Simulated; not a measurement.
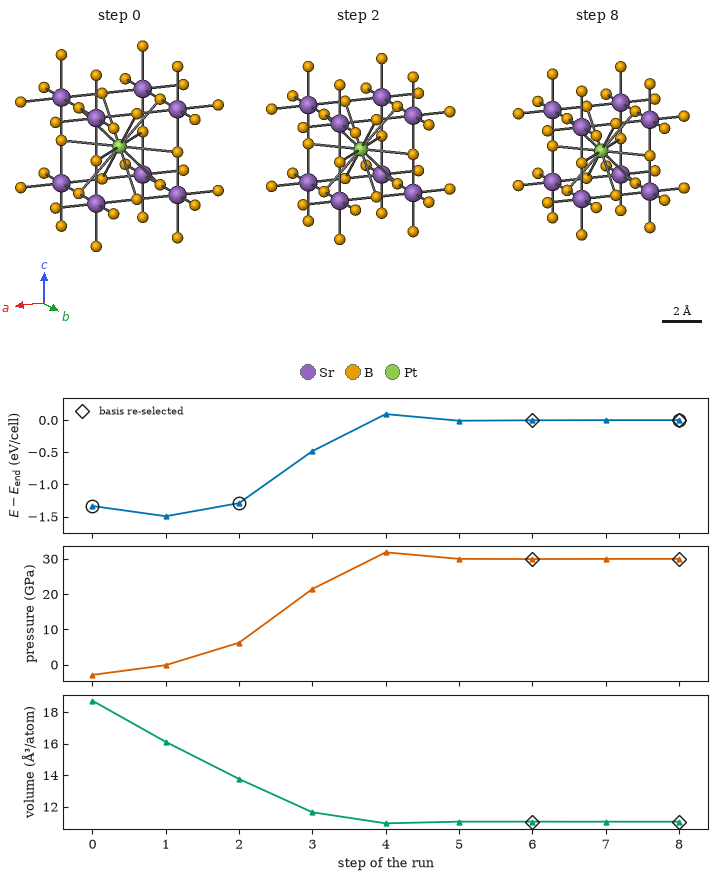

Frames of a relaxation of crystalline SrB₃Pt (a generated structure, set up in Pm-3m), marked on the history of the run. Style: ball-and-stick. Shown: the cell of the calculation, from a free direction.

The run lets cell and atoms move.

Method: Kohn-Sham DFT of a periodic cell, PBEsol, built-in PAW.

Input file:
```yaml
crystal:
  lattice:
    - [4.54056, 0.0, 0.0]
    - [0.0, 4.54056, 0.0]
    - [0.0, 0.0, 4.54056]
  atoms:
    - { symbol: Sr, position: [0.0, 0.0, 0.0] }
    - { symbol: B, position: [0.5, 0.0, 0.0] }
    - { symbol: B, position: [0.0, 0.5, 0.0] }
    - { symbol: B, position: [0.0, 0.0, 0.5] }
    - { symbol: Pt, position: [0.5, 0.5, 0.5] }
hamiltonian:
  xc: pbesol
  pseudopotentials: { kind: paw }
kpoints:
  mp_grid: { grid: [5, 5, 5] }
scf:
  occupations: { method: fermi_dirac, width: 0.05 }
output:
  forces: true
  stress: true
  eigenvalues: true
  write_density: true
  write_potential: true
  elf: true
  volumetric_format: npy
relax:
  f_tol: 0.01
  max_steps: 40
  cell: { stress_tol: 0.05, p_target: 30.0 }
```

Launched with:
```bash
dft run input.yaml --threads 2 --pin off --max-ram 5632MiB --backend cpu --events-out ev --progress --plain --runs-dir out
```

Describe the path.

Answer. After 6 accepted moves (8 points after the start) the energy has risen by 1.334 eV per cell of the calculation. With the target pressure of 30 GPa, the enthalpy E + pV changes by −5.846 eV per cell of the calculation. All forces vanish by symmetry, so only the cell relaxes. The pressure goes from −2.87 to 30.00 GPa. The SCF was repeated twice at an unchanged geometry on a basis and grid sized afresh for the cell, which shifted the energy by 6.6 meV per cell of the calculation at most. The atoms keep their places relative to the cell (all moves are under 0.005 Å). The drawn cell changes as follows: a = b = c 4.541 → 3.809 Å (−16.1 %); the volume changes by −41.0 %. Near-neighbour distances that change, for instance: Pt–Sr 3.932 → 3.299 Å, B–Pt 3.211 → 2.693 Å, B–Sr 2.270 → 1.905 Å. The space group stays Pm-3m (No. 221). Cost: 7.8 s on 2 threads of Arm Neoverse V2, with other jobs on the host, peak memory 0.35 GiB. From step 0 to 2: volume −26.5 %, energy +45.1 meV per cell of the calculation. From step 2 to 8: volume −19.7 %, energy +1.289 eV per cell of the calculation.
